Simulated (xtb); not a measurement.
# C2H5BFNO (SMILES OB1CNC1F): a chain of runs

We compute a structure relaxation (GFN-FF), then the harmonic vibrations of C2H5BFNO. 

The calculation is run with xtb 6.7.1.

4 further runs of the same task are left out: 4 set aside as unsound or not needed.

## 1. The structure to begin with

C2H5BFNO: 11 atoms, total charge 0, spin state singlet. As SMILES, `OB1CNC1F`. Geometry: a rough force-field guess. The run starts from this shape.

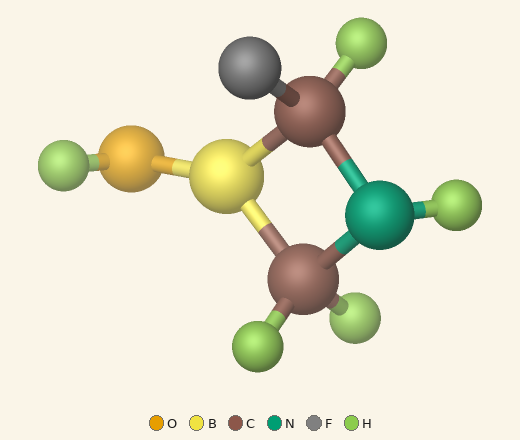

Viewed from a chosen angle; oxygen amber, boron yellow, carbon brown, nitrogen teal, fluorine grey, hydrogen green.

## 2. A geometry optimisation at GFN-FF (run 1)

Input file .CHRG:

```
0
```

Input file .UHF:

```
0
```

Input file start.xyz:

```xyz
11
C2H5BFNO
O     -1.98490000    -0.96990000    -0.58670000
B     -0.74600000    -0.34610000    -0.24680000
C      0.76480000    -0.75350000    -0.15890000
N      1.31900000     0.55830000     0.31530000
C     -0.12000000     1.02860000     0.24630000
F     -0.57830000     1.36900000     1.52900000
H     -2.35180000    -1.29400000     0.25610000
H      1.00630000    -1.51770000     0.62120000
H      1.23010000    -1.01120000    -1.09360000
H      1.79510000     1.00660000    -0.42510000
H     -0.26890000     1.87300000    -0.43630000
```

Command:

```
$ xtb -o vtight --cma --gfnff -- start.xyz > run.log 2> xtb.err
```

The log of the run:

```text
* xtb version 6.7.1
[...]
   *** GEOMETRY OPTIMIZATION CONVERGED AFTER 44 ITERATIONS ***
[...]
         ::                     SUMMARY                     ::
         :::::::::::::::::::::::::::::::::::::::::::::::::::::
         :: total energy              -1.559807062185 Eh    ::
         :: gradient norm              0.000121261952 Eh/a0 ::
         ::.................................................::
         :: bond energy               -1.574902705846 Eh    ::
         :: angle energy               0.014618105559 Eh    ::
         :: torsion energy             0.005218860036 Eh    ::
         :: repulsion energy           0.087939571260 Eh    ::
         :: electrostat energy        -0.088517815866 Eh    ::
         :: dispersion energy         -0.004247749637 Eh    ::
         :: HB energy                 -0.000000036297 Eh    ::
         :: XB energy                  0.000000000000 Eh    ::
         :: bonded atm energy          0.000084708606 Eh    ::
         :: external energy            0.000000000000 Eh    ::
         :: add. restraining           0.000000000000 Eh    ::
         :: total charge              -0.000000000000 e     ::
[...]
molecular dipole:
                 x           y           z       tot (Debye)
 q only:       -0.395      -0.661      -0.607       2.492
           -------------------------------------------------
          |                Geometry Summary                 |
[...]
          | TOTAL ENERGY               -1.559807062185 Eh   |
          | GRADIENT NORM               0.000121261952 Eh/α |
           -------------------------------------------------
########################################################################
[WARNING] Runtime exception occurred
-1- gfnff_setup: Could not read topology file.
########################################################################
[...]
```

Standard error:

```text
normal termination of xtb
```

Run time: 0.031 s. Hardware: 1 thread of Intel Xeon Platinum 8488C (Sapphire Rapids), shared host.

Steps, from the record of the run:

| step | energy from the first frame kept (eV) |
| --- | --- |
| 0 | 0.0000 |
| 2 | -0.5963 |
| 4 | -0.6381 |
| 6 | -0.6648 |
| 8 | -0.6727 |
| 10 | -0.7061 |
| 12 | -0.7258 |
| 14 | -0.7397 |
| 16 | -0.7645 |
| 18 | -0.7778 |
| 20 | -0.7837 |
| 22 | -0.7892 |
| 24 | -0.7903 |
| 26 | -0.7911 |
| 28 | -0.7913 |
| 30 | -0.7914 |
| 32 | -0.7915 |
| 34 | -0.7917 |
| 36 | -0.7917 |
| 38 | -0.7917 |
| 40 | -0.7918 |
| 42 | -0.7918 |
| 43 | -0.7918 |

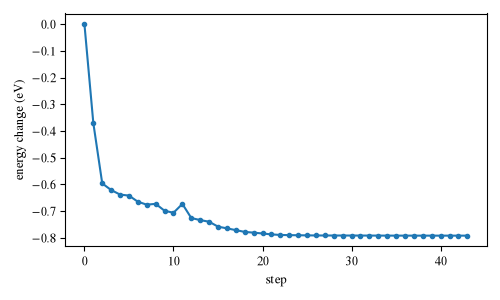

Energy along the run.

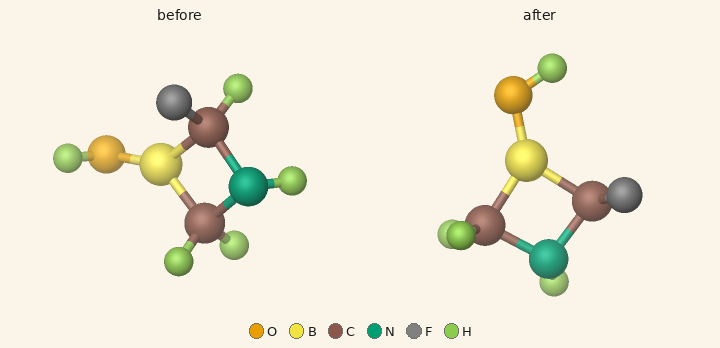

Before and after, at one scale.

After the run. Bond lengths: O1–B2 1.361 Å, B2–C3 1.575 Å, C3–N4 1.473 Å, B2–C5 1.581 Å, N4–C5 1.483 Å, C5–F6 1.327 Å, O1–H7 0.975 Å, C3–H8 1.091 Å, C3–H9 1.093 Å, N4–H10 1.029 Å, C5–H11 1.097 Å. Some angles: O1–B2–C3 136.0°, O1–B2–C5 133.2°, C3–B2–C5 90.8°, B2–C3–N4 85.2°, C3–N4–C5 99.0°, B2–C5–N4 84.7°, B2–C5–F6 111.5°, N4–C5–F6 114.9°, B2–O1–H7 113.3°, B2–C3–H8 113.9°.

## 3. Vibrational wavenumbers at GFN-FF (run 2)

Input file xcontrol:

```
$chrg 0
$spin 0
$end
```

Input file start.xyz:

```xyz
11

O     -1.38461     1.73177     0.25975
B     -0.43001     0.76745     0.15664
C     -0.30864    -0.75376     0.54804
N      1.03017    -0.67700    -0.06058
C      1.05472     0.76935    -0.38631
F      1.85211     1.50101     0.38102
H     -1.06110     2.62097     0.02470
H     -0.24954    -0.93011     1.62297
H     -0.98453    -1.46130     0.06162
H      1.08489    -1.23497    -0.92359
H      1.20809     0.99154    -1.44964
```

Command:

```
$ xtb start.xyz -I xcontrol --gff --hess --cma | tee start.out
```

The log of the run (excerpt; [...] marks lines left out):

```text
* xtb version 6.7.1
[...]
         ::                     SUMMARY                     ::
         :::::::::::::::::::::::::::::::::::::::::::::::::::::
         :: total energy              -1.559807062175 Eh    ::
         :: gradient norm              0.000120999558 Eh/a0 ::
         ::.................................................::
         :: bond energy               -1.574902891547 Eh    ::
         :: angle energy               0.014617997564 Eh    ::
         :: torsion energy             0.005218906512 Eh    ::
         :: repulsion energy           0.087939706073 Eh    ::
         :: electrostat energy        -0.088517689595 Eh    ::
         :: dispersion energy         -0.004247749678 Eh    ::
         :: HB energy                 -0.000000036296 Eh    ::
         :: XB energy                  0.000000000000 Eh    ::
         :: bonded atm energy          0.000084694793 Eh    ::
         :: external energy            0.000000000000 Eh    ::
         :: add. restraining           0.000000000000 Eh    ::
         :: total charge              -0.000000000000 e     ::
[...]
molecular dipole:
                 x           y           z       tot (Debye)
 q only:        0.774       0.305      -0.519       2.492
           -------------------------------------------------
          |               Frequency Printout                |
[...]
 projected vibrational frequencies (cm⁻¹)
eigval :       -0.00    -0.00    -0.00    -0.00     0.00     0.00
eigval :       69.97   131.48   224.45   325.66   366.71   391.22
eigval :      455.71   506.16   553.07   622.62   698.46   755.16
eigval :      826.51   890.81   911.15   978.98   987.30  1037.09
eigval :     1140.23  1267.42  1355.96  1387.66  2947.08  2958.08
eigval :     3012.11  3311.88  3647.22
 reduced masses (amu)
   1: 16.29   2: 12.73   3: 13.99   4: 12.78   5: 13.63   6: 13.29   7: 10.50   8: 15.63
[...]
          | TOTAL ENERGY               -1.559807062175 Eh   |
          | TOTAL ENTHALPY             -1.477249815089 Eh   |
          | TOTAL FREE ENERGY          -1.515838562670 Eh   |
          | GRADIENT NORM               0.000120999558 Eh/α |
[...]
[WARNING] Runtime exception occurred
-1- gfnff_setup: Could not read topology file.
########################################################################
[...]
```

Standard error:

```text
normal termination of xtb
```

It also wrote vibspectrum:

```text
$vibrational spectrum
#  mode     symmetry     wave number   IR intensity    selection rules
#                         cm**(-1)      (km*mol⁻¹)        IR
     1                      -0.00         0.00000          -
     2                      -0.00         0.00000          -
     3                      -0.00         0.00000          -
     4                      -0.00         0.00000          -
     5                       0.00         0.00000          -
     6                       0.00         0.00000          -
     7        a             69.97         2.40166         YES
     8        a            131.48         2.44839         YES
     9        a            224.45         1.93017         YES
    10        a            325.66        11.08666         YES
    11        a            366.71        21.85529         YES
    12        a            391.22        52.18963         YES
    13        a            455.71         6.08581         YES
    14        a            506.16         8.96466         YES
    15        a            553.07         0.91363         YES
    16        a            622.62        49.03584         YES
    17        a            698.46        53.46702         YES
    18        a            755.16         4.92497         YES
    19        a            826.51         4.16267         YES
    20        a            890.81         0.27605         YES
    21        a            911.15         5.18203         YES
    22        a            978.98         1.05722         YES
    23        a            987.30         0.87183         YES
    24        a           1037.09         2.39365         YES
    25        a           1140.23         7.27622         YES
    26        a           1267.42        12.99083         YES
    27        a           1355.96         3.07197         YES
    28        a           1387.66         0.88548         YES
    29        a           2947.08         3.23599         YES
    30        a           2958.08        12.49769         YES
    31        a           3012.11         4.36508         YES
    32        a           3311.88         4.08871         YES
    33        a           3647.22        54.77927         YES
$end
```

Wall time 0.026 s (1 thread of Intel Xeon Platinum 8488C (Sapphire Rapids), shared host).

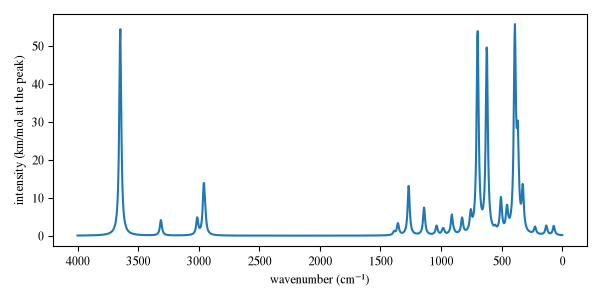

Harmonic infrared spectrum, unscaled, lines broadened by 10 cm⁻¹.

## 4. Outcome

| quantity | value |
| --- | --- |
| run 1, GFN-FF: steric energy (arbitrary zero) | -1.55981 Eh |
| run 1, GFN-FF: dipole moment (from atomic charges) | 2.49 D |
| run 1, GFN-FF: dispersion energy | -11.15 kJ/mol |
| run 2, GFN-FF: lowest harmonic wavenumber | 70 cm⁻¹ |
| run 2, GFN-FF: highest harmonic wavenumber | 3647 cm⁻¹ |
| run 2, GFN-FF: zero-point energy | 195.7 kJ/mol |

In words: The optimisation (run 1, GFN-FF) took 44 steps and changed the energy by -0.792 eV. All 27 modes (run 2, GFN-FF) are real, so the shape is a minimum at this level.
